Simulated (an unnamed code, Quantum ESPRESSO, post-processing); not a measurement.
# 1T-HgF2, 1 layer in a field-effect set-up, part 4 of 7

How rigid are the bands of 1T-HgF2, 1 layer under field-effect doping?

Quantum ESPRESSO 7.5; plane-wave DFT, PBE, GBRV ultrasoft pseudopotentials; geometry by the unnamed code with PAW datasets.

So far. Step 3 (SCF with pw.x: neutral sheet, no gate): The run needed 17 iterations to bring the estimated error under 1e-07 Ry. Step 6 (Bands along a path: neutral sheet, no gate): Along this path the valence top lies at Γ and the conduction bottom at Γ.

### 7. Self-consistent run: charge 0.0114 e against a gate

gate = .true. adds a charged plate at zgate that balances tot_charge; a barrier (block_1 to block_2, block_height) keeps the electrons off it, and dipfield leaves the far side free of field. Negative tot_charge adds electrons. The total energies that the log prints beside a gate are not used here.

File g1.in:

```
&control
  prefix = 'g1'
  outdir = './out'
  pseudo_dir = './pseudo'
  calculation = 'scf'
  tprnfor = .true.
  tefield = .true.
  dipfield = .true.
  gate = .true.
/
&system
  ibrav = 0
  nat = 3
  ntyp = 2
  ecutwfc = 40
  ecutrho = 200
  occupations = 'smearing'
  smearing = 'fd'
  degauss = 0.004
  edir = 3
  emaxpos = 0.227743
  eopreg = 0.01
  eamp = 0.0
  zgate = 0.239743
  block = .true.
  block_1 = 0.157073
  block_2 = 0.322413
  block_height = 2.0
  tot_charge = 0.0114
  nbnd = 19
/
&electrons
  conv_thr = 1e-07
  mixing_beta = 0.4
  electron_maxstep = 120
  mixing_mode = 'local-TF'
  startingpot = 'file'
/
ATOMIC_SPECIES
  F   18.9984  f_pbe_v1.4.uspp.F.UPF
  Hg  200.5920  hg_pbe_v1.uspp.F.UPF
CELL_PARAMETERS angstrom
  3.68834212525118 0.00000000000000 0.00000000000000
  -1.84417106262559 3.19419797831581 0.00000000000000
  0.00000000000000 0.00000000000000 24.19257585780000
ATOMIC_POSITIONS crystal
  F   0.666666666667 0.333333333333 0.458700472225
  Hg  -0.000000000000 -0.000000000000 0.499999966292
  F   0.333333333333 0.666666666667 0.541299561483
K_POINTS automatic
  18 18 1 0 0 0
```

Started as:

```sh
cp -r out/g0.save out/g1.save
OMP_NUM_THREADS=1 mpirun -n 4 pw.x -nk 4 -in g1.in > g1.out
```

The program printed:

```text
[banner, memory and clock lines left out]
Program PWSCF v.7.5 starts
[citation notice left out]

[...]
Message from routine setup:
[...]
bravais-lattice index     =            0
     lattice parameter (alat)  =       6.9700  a.u.
     unit-cell volume          =    1923.4094 (a.u.)^3
     number of atoms/cell      =            3
     number of atomic types    =            2
     number of electrons       =        25.99
     number of Kohn-Sham states=           19
     kinetic-energy cutoff     =      40.0000  Ry
     charge density cutoff     =     200.0000  Ry
     scf convergence threshold =      1.0E-07
     mixing beta               =       0.4000
     number of iterations used =            8  local-TF  mixing
     Exchange-correlation= SLA  PW   PBE  PBE
                           (   1   4   3   4   0   0   0)

[...]
PseudoPot. # 1 for F  read from file:
     ./pseudo/f_pbe_v1.4.uspp.F.UPF
     Pseudo is Ultrasoft, Zval =  7.0
     Generated by new atomic code, or converted to UPF format
     Using radial grid of  799 points,  4 beta functions with:
                l(1) =   0
                l(2) =   0
                l(3) =   1
                l(4) =   1
     Q(r) pseudized with  8 coefficients,  rinner =    0.950   0.950   0.950

     PseudoPot. # 2 for Hg read from file:
     ./pseudo/hg_pbe_v1.uspp.F.UPF
     Pseudo is Ultrasoft + core correction, Zval = 12.0
     Generated by new atomic code, or converted to UPF format
     Using radial grid of  985 points,  6 beta functions with:
                l(1) =   0
                l(2) =   0
                l(3) =   1
                l(4) =   1
                l(5) =   2
                l(6) =   2
     Q(r) pseudized with  8 coefficients,  rinner =    2.000   2.000   2.000
                                                       2.000   2.000

     atomic species   valence    mass     pseudopotential
     F                 7.00    18.99840     F ( 1.00)
     Hg               12.00   200.59200     Hg( 1.00)

      6 Sym. Ops. (no inversion) found

                                    s                        frac. trans.

      isym =  1     identity

 cryst.   s( 1) = (     1          0          0      )
                  (     0          1          0      )
                  (     0          0          1      )

 cart.    s( 1) = (  1.0000000  0.0000000  0.0000000 )
                  (  0.0000000  1.0000000  0.0000000 )
                  (  0.0000000  0.0000000  1.0000000 )

      isym =  2     120 deg rotation - cryst. axis [0,0,1]

 cryst.   s( 2) = (     0          1          0      )
                  (    -1         -1          0      )
                  (     0          0          1      )

 cart.    s( 2) = ( -0.5000000 -0.8660254  0.0000000 )
                  (  0.8660254 -0.5000000  0.0000000 )
                  (  0.0000000  0.0000000  1.0000000 )

      isym =  3     120 deg rotation - cryst. axis [0,0,-1]

 cryst.   s( 3) = (    -1         -1          0      )
                  (     1          0          0      )
                  (     0          0          1      )

 cart.    s( 3) = ( -0.5000000  0.8660254  0.0000000 )
                  ( -0.8660254 -0.5000000  0.0000000 )
                  (  0.0000000  0.0000000  1.0000000 )

      isym =  4     inv. 180 deg rotation - cart. axis [1,0,0]

 cryst.   s( 4) = (    -1          0          0      )
                  (     1          1          0      )
                  (     0          0          1      )

 cart.    s( 4) = ( -1.0000000  0.0000000  0.0000000 )
                  (  0.0000000  1.0000000  0.0000000 )
                  (  0.0000000  0.0000000  1.0000000 )

      isym =  5     inv. 180 deg rotation - cryst. axis [0,1,0]

 cryst.   s( 5) = (     1          1          0      )
                  (     0         -1          0      )
                  (     0          0          1      )

 cart.    s( 5) = (  0.5000000  0.8660254  0.0000000 )
                  (  0.8660254 -0.5000000  0.0000000 )
                  (  0.0000000  0.0000000  1.0000000 )

      isym =  6     inv. 180 deg rotation - cryst. axis [1,1,0]

 cryst.   s( 6) = (     0         -1          0      )
                  (    -1          0          0      )
                  (     0          0          1      )

 cart.    s( 6) = (  0.5000000 -0.8660254  0.0000000 )
                  ( -0.8660254 -0.5000000  0.0000000 )
                  (  0.0000000  0.0000000  1.0000000 )

[...]
number of k points=    37  Fermi-Dirac smearing, width (Ry)=  0.0040
[...]
Dense  grid:    91993 G-vectors     FFT dimensions: (  32,  32, 216)

     Smooth grid:    65555 G-vectors     FFT dimensions: (  30,  30, 192)

     Adding charged plate to compensate the charge of the system - add_gatefield
     see PRB 89, 245406 (2014), works only for 2D systems perpendicular to z
                                i.e. 3rd lattice vector is (0,0,c)

        prefactor of the potential in [Ha a.u.]:     0.001703
               position of the gate within cell:     0.23974
         ion-gate + gate-gate contribution to the total energy:     0.775801
                         gate-gate contribution:     0.000148

        Adding potential to prevent charge spilling into region of the gate
        Potential is linearly increased and decreased within the first/last eopreg of block_size
[...]
Dipole                0.1021 Ry au,          0.2595 Debye
[...]
total energy              =    -204.30643433 Ry
     estimated scf accuracy    <       0.00000158 Ry

     iteration #  7     ecut=    40.00 Ry     beta= 0.40
[...]
[...]
------------------
[...]
negative rho (up, down):  2.787E-04 0.000E+00

[...]
Dipole                0.1039 Ry au,          0.2640 Debye
[...]
total energy              =    -204.30643469 Ry
     estimated scf accuracy    <       0.00000083 Ry

     iteration #  8     ecut=    40.00 Ry     beta= 0.40
[...]
[...]
------------------
[...]
negative rho (up, down):  3.103E-04 0.000E+00

[...]
Dipole                0.1049 Ry au,          0.2667 Debye
[...]
total energy              =    -204.30643457 Ry
     estimated scf accuracy    <       0.00000041 Ry

     iteration #  9     ecut=    40.00 Ry     beta= 0.40
[...]
[...]
------------------
[...]
negative rho (up, down):  3.595E-04 0.000E+00

[...]
Dipole                0.1075 Ry au,          0.2733 Debye
[...]
total energy              =    -204.30643435 Ry
     estimated scf accuracy    <       0.00000023 Ry

     iteration # 10     ecut=    40.00 Ry     beta= 0.40
[...]
[...]
------------------
[...]
negative rho (up, down):  3.702E-04 0.000E+00

[...]
Dipole                0.1081 Ry au,          0.2747 Debye
[...]
total energy              =    -204.30643433 Ry
     estimated scf accuracy    <       0.00000011 Ry

     iteration # 11     ecut=    40.00 Ry     beta= 0.40
[...]
[...]
------------------
[...]
negative rho (up, down):  3.955E-04 0.000E+00

[...]
Dipole                0.1087 Ry au,          0.2763 Debye
[...]
End of self-consistent calculation

          k = 0.0000 0.0000 0.0000 (  8127 PWs)   bands (ev):

   -27.0648 -26.6656 -11.3980 -11.3980 -10.8230  -9.8225  -9.8225  -8.2297
    -8.1568  -8.1568  -7.7769  -6.2488  -6.2488  -4.4674   0.2572   1.6180
     2.0315   2.7280   3.6077

     occupation numbers
     1.0000   1.0000   1.0000   1.0000   1.0000   1.0000   1.0000   1.0000
     1.0000   1.0000   1.0000   0.9315   0.9315   0.0000   0.0000   0.0000
     0.0000   0.0000   0.0000

          k = 0.0000 0.0642 0.0000 (  8133 PWs)   bands (ev):

   -27.0591 -26.6681 -11.3807 -11.3775 -10.8083  -9.8446  -9.8350  -8.4289
    -8.1533  -7.9989  -7.7615  -6.2959  -6.2614  -4.3924   0.3164   1.6634
     2.0755   2.7689   3.6446

     occupation numbers
     1.0000   1.0000   1.0000   1.0000   1.0000   1.0000   1.0000   1.0000
     1.0000   1.0000   1.0000   0.9700   0.9448   0.0000   0.0000   0.0000
     0.0000   0.0000   0.0000

[...]
the Fermi energy is    -6.1068 ev

!    total energy              =    -204.30643429 Ry
     estimated scf accuracy    <       0.00000002 Ry
     smearing contrib. (-TS)   =      -0.00023007 Ry
     internal energy E=F+TS    =    -204.30620422 Ry

     The total energy is F=E-TS. E is the sum of the following terms:
     one-electron contribution =   -1244.19447991 Ry
     hartree contribution      =     632.63337745 Ry
     xc contribution           =     -57.70139737 Ry
     ewald contribution        =     464.18041726 Ry
     electric field correction =       0.00007721 Ry
     gate field correction     =       0.77580114 Ry

     convergence has been achieved in  11 iterations

     negative rho (up, down):  3.955E-04 0.000E+00

     Forces acting on atoms (cartesian axes, Ry/au):

     atom    1 type  1   force =     0.00000000    0.00000000    0.00115554
     atom    2 type  2   force =     0.00000000    0.00000000   -0.00193694
     atom    3 type  1   force =     0.00000000    0.00000000    0.00078140
     The non-local contrib.  to forces
     atom    1 type  1   force =     0.00000000    0.00000000    0.61222603
     atom    2 type  2   force =     0.00000000   -0.00000000    0.00185713
     atom    3 type  1   force =     0.00000000   -0.00000000   -0.58972929
     The ionic contribution  to forces
     atom    1 type  1   force =    -0.00000000    0.00000000  -27.03039235
     atom    2 type  2   force =     0.00000000   -0.00000000   -0.00002266
     atom    3 type  1   force =     0.00000000   -0.00000000   27.03041501
     The local contribution  to forces
     atom    1 type  1   force =    -0.00000000    0.00000000   26.44257544
     atom    2 type  2   force =     0.00000000    0.00000000    0.03244771
     atom    3 type  1   force =     0.00000000   -0.00000000  -26.42057008
     The core correction contribution to forces
     atom    1 type  1   force =     0.00000000    0.00000000    0.00000000
     atom    2 type  2   force =     0.00000000   -0.00000000    0.00000443
     atom    3 type  1   force =     0.00000000    0.00000000    0.00000000
     The Hubbard contrib.    to forces
     atom    1 type  1   force =     0.00000000    0.00000000    0.00000000
     atom    2 type  2   force =     0.00000000    0.00000000    0.00000000
     atom    3 type  1   force =     0.00000000    0.00000000    0.00000000
     The SCF correction term to forces
     atom    1 type  1   force =    -0.00000000   -0.00000000    0.00015422
     atom    2 type  2   force =    -0.00000000    0.00000000    0.00048115
     atom    3 type  1   force =     0.00000000    0.00000000    0.00013600

     Gate contribution to forces:
     atom    1 type  1   force =    -0.00000000    0.00000000   -0.01339751
     atom    2 type  2   force =    -0.00000000    0.00000000   -0.01959211
     atom    3 type  1   force =    -0.00000000    0.00000000   -0.00945995

     Total force =     0.002387     Total SCF correction =     0.000523
     SCF correction compared to forces is large: reduce conv_thr to get better values

[...]
```

Numbers from this step:

| Property | Result |
| --- | --- |
| Fermi energy | -6.107 eV |

The run needed 11 iterations to bring the estimated error under 1e-07 Ry.

### 8. Density by pp.x

File g1.rho.in:

```
&inputpp
  prefix = 'g1'
  outdir = './out'
  filplot = 'g1.rho.dat'
  plot_num = 0
/
```

Started as:

```sh
OMP_NUM_THREADS=1 mpirun -n 4 pp.x -in g1.rho.in > g1.rho.out
```

Numbers from this step:

| Item | Value |
| --- | --- |
| electrons by integration | 25.99 e |

The density integrates to 25.989 electrons, as the 25.99 of the input ask.

### 9. Potential by pp.x

The potential should show the barrier, the kink at the plate, the step of the dipole correction and a flat far side.

File g1.pot.in:

```
&inputpp
  prefix = 'g1'
  outdir = './out'
  filplot = 'g1.pot.dat'
  plot_num = 11
/
```

Started as:

```sh
OMP_NUM_THREADS=1 mpirun -n 4 pp.x -in g1.pot.in > g1.pot.out
```

The program printed:

```text
[banner, memory and clock lines left out]
Program POST-PROC v.7.5 starts
[citation notice left out]

[...]
./out/g1.save/

[...]
negative rho (up, down):  3.955E-04 0.000E+00

     Adding external electric field

     Computed dipole along edir(3) :
        Dipole                0.1087 Ry au,          0.2763 Debye
        Dipole field          0.0007 Ry au,

        Potential amp.       -0.0643 Ry
        Total length         45.2602 bohr

     Calling punch_plot, plot_num =  11

     Adding external electric field

     Computed dipole along edir(3) :
        Dipole                0.1087 Ry au,          0.2763 Debye
        Dipole field          0.0007 Ry au,

        Potential amp.       -0.0643 Ry
        Total length         45.2602 bohr

     Writing data to file  g1.pot.dat
     Message from routine chdens:
     namelist plot not found or invalid, exiting
```

Electrostatic potential energy of an electron, with the sawtooth; zero at the Fermi level. Table of potential energy, planar mean by z:

```tsv
z (Å)	potential energy, planar mean (eV)
0	8.00
2	8.00
4	30.5
6	36.1
8	8.49
10	7.89
12	-5.63
14	7.47
16	8.00
18	8.00
20	8.00
22	8.00
24	8.00
```

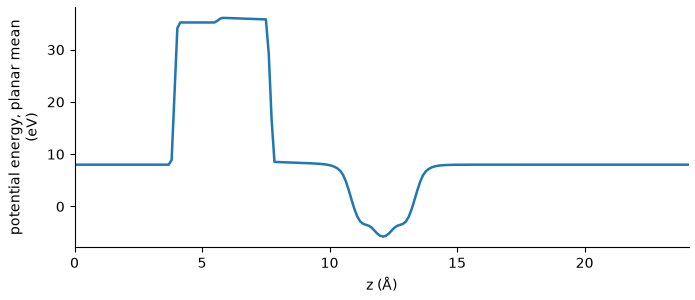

Potential energy, planar mean, plotted against z.

### 10. Induced charge

The planar mean oscillates, so the rows of the table below give means over windows of 2.5 Å about each position, cut where the curve ends. Its maxima inside the range that stand out by 2 % of the span (Å: e/Å³): 10.9: -3.9e-4, 11.8: -6.1e-5, 12.8: 8.2e-5. Its minima: 10.5: -5.3e-4, 11.2: -6.3e-4, 12.2: -1.6e-4, 13.1: -2.0e-4.

Planar mean against z; means over each step:

```tsv
z (Å)	planar mean (e/Å³)
5.0	-5.1e-9
7.5	-3.4e-6
10.0	-2.8e-4
12.5	-1.0e-4
15.0	1.4e-6
17.5	1.4e-9
```

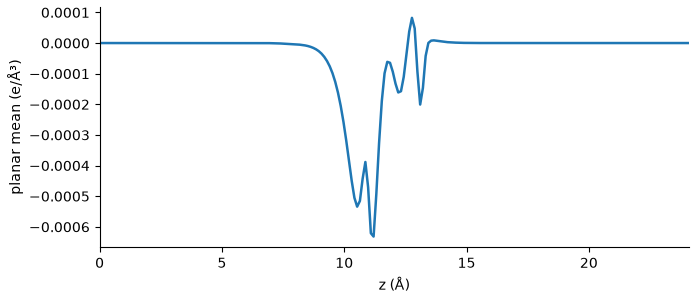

Planar mean against z.

Table of running integral, electrons below z by z:

```tsv
z (Å)	running integral, electrons below z (e/Å²)
5.0	0
7.5	-7.6e-7
10.0	-1.4e-4
12.5	-9.4e-4
15.0	-9.7e-4
17.5	-9.7e-4
20.0	-9.7e-4
22.5	-9.7e-4
```

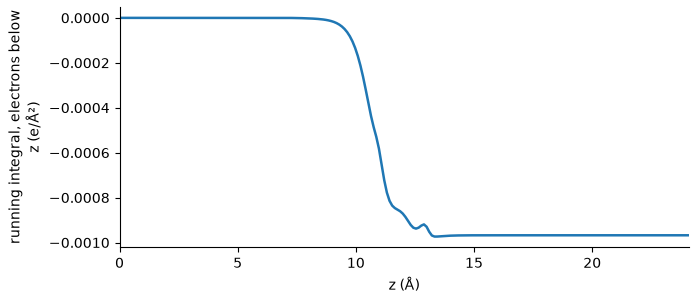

Running integral, electrons below z, plotted against z.

### 11. Self-consistent run: charge 0.0343 e against a gate

g2.in is the input of step 7 with these lines changed:

```diff
@@ -1,3 +1,3 @@
 &control
-  prefix = 'g1'
+  prefix = 'g2'
   outdir = './out'
@@ -28,3 +28,3 @@
   block_height = 2.0
-  tot_charge = 0.0114
+  tot_charge = 0.0343
   nbnd = 19
```

Started as:

```sh
cp -r out/g1.save out/g2.save
OMP_NUM_THREADS=1 mpirun -n 4 pw.x -nk 4 -in g2.in > g2.out
```

The program printed:

```text
[banner, memory and clock lines left out]
Program PWSCF v.7.5 starts
[...]
Message from routine setup:
[...]
number of electrons       =        25.97
     number of Kohn-Sham states=           19
     kinetic-energy cutoff     =      40.0000  Ry
     charge density cutoff     =     200.0000  Ry
[...]
number of k points=    37  Fermi-Dirac smearing, width (Ry)=  0.0040
[...]
Dense  grid:    91993 G-vectors     FFT dimensions: (  32,  32, 216)
[...]
The initial density is read from file :
[...]
negative rho (up, down):  3.951E-04 0.000E+00
[...]
Starting wfcs are   17 randomized atomic wfcs +    2 random wfcs
[...]
negative rho (up, down):  3.337E-04 0.000E+00
[...]
estimated scf accuracy    <       0.00229128 Ry
[...]
negative rho (up, down):  4.299E-04 0.000E+00
[...]
estimated scf accuracy    <       0.00107150 Ry
[...]
negative rho (up, down):  7.492E-04 0.000E+00
[...]
estimated scf accuracy    <       0.00034275 Ry
[...]
negative rho (up, down):  7.720E-04 0.000E+00
[...]
estimated scf accuracy    <       0.00004986 Ry
[...]
negative rho (up, down):  6.622E-04 0.000E+00
[...]
estimated scf accuracy    <       0.00001899 Ry
[...]
negative rho (up, down):  4.341E-04 0.000E+00
[...]
estimated scf accuracy    <       0.00000845 Ry
[...]
negative rho (up, down):  2.633E-04 0.000E+00
[...]
estimated scf accuracy    <       0.00000427 Ry
[...]
negative rho (up, down):  2.443E-04 0.000E+00
[...]
estimated scf accuracy    <       0.00000245 Ry
[...]
negative rho (up, down):  3.412E-04 0.000E+00
[...]
estimated scf accuracy    <       0.00000116 Ry
[...]
negative rho (up, down):  3.491E-04 0.000E+00
[...]
estimated scf accuracy    <       0.00000066 Ry
[...]
negative rho (up, down):  3.719E-04 0.000E+00
[...]
Total length         45.2602 bohr
[...]
estimated scf accuracy    <       0.00000014 Ry
[...]
negative rho (up, down):  3.998E-04 0.000E+00
[...]
Computed dipole along edir(3) :
[...]
Dipole                0.3279 Ry au,          0.8335 Debye
        Dipole field          0.0021 Ry au,
        Potential amp.       -0.1939 Ry
        Total length         45.2602 bohr
[...]
the Fermi energy is    -6.3537 ev
!    total energy              =    -202.93370285 Ry
     estimated scf accuracy    <       0.00000003 Ry
     smearing contrib. (-TS)   =      -0.00054584 Ry
     internal energy E=F+TS    =    -202.93315701 Ry
[...]
one-electron contribution =   -1243.46107545 Ry
     hartree contribution      =     631.69168970 Ry
     xc contribution           =     -57.68088743 Ry
     ewald contribution        =     464.18041726 Ry
     electric field correction =       0.00070259 Ry
     gate field correction     =       2.33599631 Ry
     convergence has been achieved in  12 iterations
     negative rho (up, down):  3.998E-04 0.000E+00
[...]
Total force =     0.008008     Total SCF correction =     0.000671
[...]
```

Read from the output:

* Fermi energy: -6.354 eV

### 12. Density by pp.x

File g2.rho.in:

```
&inputpp
  prefix = 'g2'
  outdir = './out'
  filplot = 'g2.rho.dat'
  plot_num = 0
/
```

Started as:

```sh
OMP_NUM_THREADS=1 mpirun -n 4 pp.x -in g2.rho.in > g2.rho.out
```

Numbers from this step:

| Property | Result |
| --- | --- |
| electrons by integration | 25.97 e |

(Part 4 of 7 ends here.)

[Logs are printed without paths, hosts, clocks, repeated set-up lines and the standing remarks that a program may print on its own settings, such as how far it seeks lower states.]

[Hosts, paths, dates, database ids (printed as entryN), source tags and the programs' standing remarks are cut or masked in the printed files.]

[Maps of the electrostatic potential energy from the unnamed code leave out the sawtooth potential of an applied field or a dipole correction, so their vacuum need not be flat; planar profiles and work functions include it.]
